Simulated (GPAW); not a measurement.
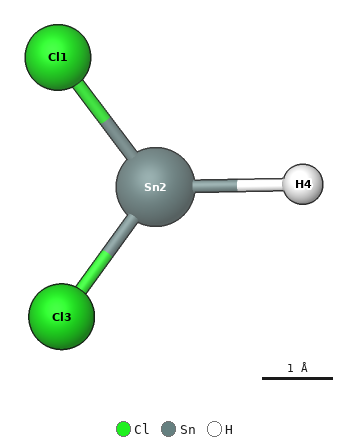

Figure 1. The structure (ball-and-stick view, seen on its broad side; atoms are numbered from 1 in the order of the input). Sticks mark near contacts.

Run report: SnHCl₂, property calculation

The run: property calculation of SnHCl₂, multiplicity 2, SMILES [Cl][SnH][Cl]. Method and program: PBE/real-space grid, UKS, scalar-relativistic datasets (GPAW 26.7.0).

The geometry comes from this level: GFN2-xTB.

### Input file (Cl2HSn.py)
```python
import numpy as np
from ase.io import read
from ase.units import Debye
from gpaw import GPAW

molecule = read('Cl2HSn.xyz')
molecule.center(vacuum=4.5)
molecule.set_initial_magnetic_moments([0.333333, 0.333333, 0.333333, 0.0])

calc = GPAW(mode='fd',
            xc='PBE',
            occupations={'name': 'fermi-dirac', 'width': 0.0, 'fixmagmom': True},
            symmetry='off',
            maxiter=150,
            h=0.18,
            txt='-')
molecule.calc = calc

energy = molecule.get_potential_energy()
print(f'Energy = {energy:.5f} eV')
forces = molecule.get_forces()
print('Forces (eV/Ang)')
for symbol, f in zip(molecule.symbols, forces):
    print(f'{symbol:2} {f[0]:9.4f} {f[1]:9.4f} {f[2]:9.4f}')
dipole = molecule.get_dipole_moment() / Debye
print(f'Dipole = {np.linalg.norm(dipole):.3f} D')
print('Moments:', molecule.get_magnetic_moments().round(3))
```

### File Cl2HSn.xyz
```
4

Cl    -2.243220    -0.114990     0.075450
Sn     0.108090    -0.066350    -0.447870
Cl     1.008040    -1.672990     1.104760
H      1.127090     1.854330    -0.732340
```

Run on 1 thread of Arm Neoverse V2, 24 GiB of memory available, shared host.

Command:
```bash
python Cl2HSn.py
```

### Output
```
__  _  _
 | _ |_)|_||  |
 |__||  | ||/\| - 26.7.0

units:  Angstrom and eV
cores:  1
OpenMP: False

Versions:
  Python: 3.12.14
  ASE:    3.29.0
  Numpy:  2.5.5
  Scipy:  1.18.1
  Libxc:  7.0.0

        _gpaw.cpython-312-aarch64-linux-gnu.so

Input parameters:
  mode=FD(),
  h=0.18,
  maxiter=150,
  occupations=Occupations(name='fermi-dirac', width=0.0, fixmagmom=True),
  symmetry=Symmetry(point_group=False, time_reversal=False),
  xc=XC(name='PBE')

Diagonalizing LCAO Hamiltonian
Converting LCAO to fd mode
         .-----------------------------.
        /|                             |
       / |                             |
      /  |                             |
     /   |                             |
    /    |                             |
   /     |                             |
  /      |                             |
 *       |                             |
 |       |                             |
 |       |               H             |
 |       |      Cl    SCl              |
 |       |                             |
 |       .-----------------------------.
 |      /                             /
 |     /                             /
 |    /                             /
 |   /                             /
 |  /                             /
 | /                             /
 |/                             /
 *-----------------------------*

Atoms  # Å, Bohr magnetons
|   | symbol |        x |        y |        z |    initial magnetic moments |
|---|--------|----------|----------|----------|-----------------------------|
| 0 |     Cl | 4.500000 | 6.058000 | 5.307790 | ( 0.0000,  0.0000,  0.3333) |
| 1 |     Sn | 6.851310 | 6.106640 | 4.784470 | ( 0.0000,  0.0000,  0.3333) |
| 2 |     Cl | 7.751260 | 4.500000 | 6.337100 | ( 0.0000,  0.0000,  0.3333) |
| 3 |      H | 7.870310 | 8.027320 | 4.500000 | ( 0.0000,  0.0000,  0.0000) |

Unit cell  # Å
| periodic |         x |         y |         z |   lengths |    angles |
|----------|-----------|-----------|-----------|-----------|-----------|
|       no | 12.370310 |  0.000000 |  0.000000 | 12.370310 | 90.000000 |
|       no |  0.000000 | 12.527320 |  0.000000 | 12.527320 | 90.000000 |
|       no |  0.000000 |  0.000000 | 10.837100 | 10.837100 | 90.000000 |

Number of symmetries: 1
Symmetry operations  # r_c * U_cc + t_c -> r_c
|   | kind |            matrix            |
|---|------|------------------------------|
| 0 |  E   |  1, 0, 0,  0, 1, 0,  0, 0, 1 |

BZ-sampling:
  Number of BZ points: 1
  Number of IBZ points: 1

  Monkhorst-Pack size: [1, 1, 1]
  Monkhorst-Pack shift: [0, 0, 0]

K-points  # in reciprocal-cell coordinates
|   |                                coordinates |     weight |
|---|--------------------------------------------|------------|
| 0 | (  0.00000000,   0.00000000,   0.00000000) | 1.00000000 |

Uniform wave function grid shape: (np.int64(67), np.int64(67), np.int64(59))
Spin-components: 2 (collinear spins)
Bands:           18
Projectors:      19
Spin-degeneracy: 1
Datatype:        float64

  Storage: CPU
  Wave functions: 76_277_088 bytes (76_277_088 per core)

Parallelization:
  kpt:    1
  domain: 1
  band:   1

Density:
  Valence electrons: 29.0
  Components: 2
  Grid points: [68 68 60]
  Charge: 0.0  # |e|

Potential:
  Grid points: [68 68 60]

species:
  Cl:
    name:    Chlorine
    Z:       17.0
    valence: 7
    core:    10
    charge:  0.0  # [|e|]
    file:    Cl.PBE.gz
    compensation charges:
      type: gauss
      rc: 0.25  # [Å]
      lmax: 2
    cutoffs:
      filter: 1.40  # [Å]
      core: 1.49  # [Å]
    projectors
    | kind |    occ | energy [eV] | rcut [Å] |
    |------|--------|-------------|----------|
    |   3s |  2.000 |     -20.689 |    0.794 |
    |   3p |  5.000 |      -8.594 |    0.794 |
    |    s |        |       6.523 |    0.794 |
    |    p |        |      18.617 |    0.794 |
    |    d |        |       0.000 |    0.794 |

    Using partial waves for Cl as LCAO basis

  Sn:
    name:    Tin
    Z:       50.0
    valence: 14
    core:    36
    charge:  0.0  # [|e|]
    file:    Sn.PBE.gz
    compensation charges:
      type: gauss
      rc: 0.38  # [Å]
      lmax: 2
    cutoffs:
      filter: 2.23  # [Å]
      core: 2.35  # [Å]
    projectors
    | kind |    occ | energy [eV] | rcut [Å] |
    |------|--------|-------------|----------|
    |   5s |  2.000 |     -10.538 |    1.201 |
    |   5p |  2.000 |      -3.696 |    1.270 |
    |   4d | 10.000 |     -25.845 |    1.185 |
    |    s |        |      16.674 |    1.201 |
    |    p |        |      23.515 |    1.270 |
    |    d |        |       1.367 |    1.185 |

    Using partial waves for Sn as LCAO basis

  H:
    name:    Hydrogen
    Z:       1.0
    valence: 1
    core:    0
    charge:  0.0  # [|e|]
    file:    H.PBE.gz
    compensation charges:
      type: gauss
      rc: 0.15  # [Å]
      lmax: 2
    cutoffs:
      filter: 0.85  # [Å]
      core: 0.53  # [Å]
    projectors
    | kind |    occ | energy [eV] | rcut [Å] |
    |------|--------|-------------|----------|
    |   1s |  1.000 |      -6.494 |    0.476 |
    |    s |        |      20.717 |    0.476 |
    |    p |        |       0.000 |    0.476 |

    Using partial waves for H as LCAO basis

Reference energy: -193133.082261  # eV

eigensolver:
  PPCG
  Converge bands: occupied
  niter=2

density mixing:
  MSR1-Mixer
  Pratt-step length: 0.05
  Maximum mixing coefficient: 0.75
  Old densities: 10
  SVD Regularization: 0.005
  Good broyden scale: 1.0
  Trust region scale: 1.0
  Backstep threshold: 4.0
  History deletion threshold: 6.0
  Fourier metric: weight=20.0, sigma=0.015

occupation numbers:
  Fixed magnetic moment: 1.000
  # Zero width

FastPoissonSolver using
    Stencil: 6*3+1=19 point O(h^6) finite-difference Laplacian
    FFT axes: []
    FST axes: [np.int64(2), np.int64(0), np.int64(1)]

xc functional:
  name: PBE with 2 nearest neighbor stencil
interpolation: tri-quintic # 5. degree polynomial

Initialization done in: 2.279 s

convergence criteria:
- Maximum [total energy] change in last 3 cyles: 0.0005 eV / valence electron
- Maximum integral of absolute [dens]ity change: 0.0001 electrons / valence electron
- Maximum integral of absolute [eigenst]ate change: 4e-08 eV^2 / valence electron
maximum number of iterations: 150

SCF iterations
|iter     |     time |      energy | eigst |  dens |  magmom |
|---------|----------|-------------|-------|-------|---------|
|iter:   1| 00:00:04 |  -12.031769 | +0.36 |       |  +0.9942|
|iter:   2| 00:00:07 |  -11.897646 | -0.62 | -0.93 |  +0.9945|
|iter:   3| 00:00:10 |  -11.440783 | -0.31 | -0.96 |  +0.9978|
|iter:   4| 00:00:13 |  -11.461914 | -0.93 | -1.36 |  +0.9989|
|iter:   5| 00:00:15 |  -11.483514 | -1.60 | -1.69 |  +0.9996|
|iter:   6| 00:00:18 |  -11.489584 | -2.10 | -2.02 |  +0.9999|
|iter:   7| 00:00:21 |  -11.492514c| -2.70 | -2.38 |  +1.0000|
|iter:   8| 00:00:24 |  -11.493273c| -3.13 | -2.77 |  +1.0000|
|iter:   9| 00:00:27 |  -11.493377c| -3.74 | -3.16 |  +1.0000|
|iter:  10| 00:00:29 |  -11.493387c| -4.55 | -3.62 |  +1.0000|
|iter:  11| 00:00:32 |  -11.493388c| -5.34 | -4.06c|  +1.0000|
|iter:  12| 00:00:35 |  -11.493388c| -6.02 | -4.43c|  +1.0000|
|iter:  13| 00:00:38 |  -11.493388c| -6.54 | -4.69c|  +1.0000|
|iter:  14| 00:00:41 |  -11.493388c| -7.20 | -5.12c|  +1.0000|
|iter:  15| 00:00:43 |  -11.493388c| -7.52c| -5.65c|  +1.0000|

Converged in 15 steps
SCF loop duration: 40.424 s (2.695 s/step)
Energy contributions relative to reference atoms: (reference = -193133.082261)

Energy contributions:
  Kinetic:           9.390027
  Coulomb:         -11.686437
  Zero:              0.292387
  External:          0.000000
  Xc:               -9.489364
  Entropy:           0.000000
  Spinorbit:         0.000000
  ----------------------------
  Free energy:     -11.493388
  Extrapolated:    -11.493388

dipole moment: (0.246659, 0.254829, -0.400469)  # |e|*Ang

Total magnetic moment: (0.000000, 0.000000, 0.999999)

Local magnetic moments
|        x |        y |        z |
|----------|----------|----------|
| 0.000000 | 0.000000 | 0.049199 |  # Cl   0
| 0.000000 | 0.000000 | 0.142216 |  # Sn   1
| 0.000000 | 0.000000 | 0.048826 |  # Cl   2
| 0.000000 | 0.000000 | 0.136511 |  # H    3

Fermi levels: -6.152, -5.039
Eigenvalues  # (at kpt = [0.000, 0.000, 0.000])
| band index |      eig [eV] | occ [0-1] |      eig [eV] | occ [0-1] |
|------------|---------------|-----------|---------------|-----------|
|          0 |       -27.307 |     1.000 |       -27.230 |     1.000 |
|        ... |               |           |               |           |
|          6 |       -20.031 |     1.000 |       -19.927 |     1.000 |
|          7 |       -12.587 |     1.000 |       -12.350 |     1.000 |
|          8 |        -9.338 |     1.000 |        -9.197 |     1.000 |
|          9 |        -9.158 |     1.000 |        -8.630 |     1.000 |
|         10 |        -8.320 |     1.000 |        -8.211 |     1.000 |
|         11 |        -7.949 |     1.000 |        -7.824 |     1.000 |
|         12 |        -7.892 |     1.000 |        -7.706 |     1.000 |
|         13 |        -7.676 |     1.000 |        -7.632 |     1.000 |
|         14 |        -6.152 |     1.000 |        -5.039 |     0.000 |
|         15 |        -3.440 |     0.000 |        -3.052 |     0.000 |
|         16 |        -1.992 |     0.000 |        -1.788 |     0.000 |
|         17 |        -1.278 |     0.000 |        -0.825 |     0.000 |

Gap: 1.480 eV
Transition (v -> c):
  (s=1, k=0, n=13, [0.00, 0.00, 0.00]) -> (s=0, k=0, n=14, [0.00, 0.00, 0.00])
No difference between direct/indirect transitions
vacuum-level: 0.000  # V
Energy = -11.49339 eV

Forces  # eV/Ang
|        x |        y |        z |
|----------|----------|----------|
|  0.33975 |  0.18582 |  0.00936 |  # Cl   0
|  0.31888 |  0.48813 | -0.31741 |  # Sn   1
| -0.05251 |  0.35730 | -0.12006 |  # Cl   2
| -0.60790 | -0.99578 |  0.39040 |  # H    3

Force computation time: 0.138  # s
Forces (eV/Ang)
Cl    0.3398    0.1858    0.0094
Sn    0.3189    0.4881   -0.3174
Cl   -0.0525    0.3573   -0.1201
H    -0.6079   -0.9958    0.3904
Dipole = 2.569 D
Moments: [0.049 0.142 0.049 0.137]
```

### Summary

| quantity | value |
| --- | --- |
| outcome | converged |
| energy relative to the program's reference atoms | −11.4934 eV |
| largest force | 1.230 eV/Å |
| dipole moment | 2.57 D |
| wall time | 43 s |
| peak memory | 0.98 GiB |
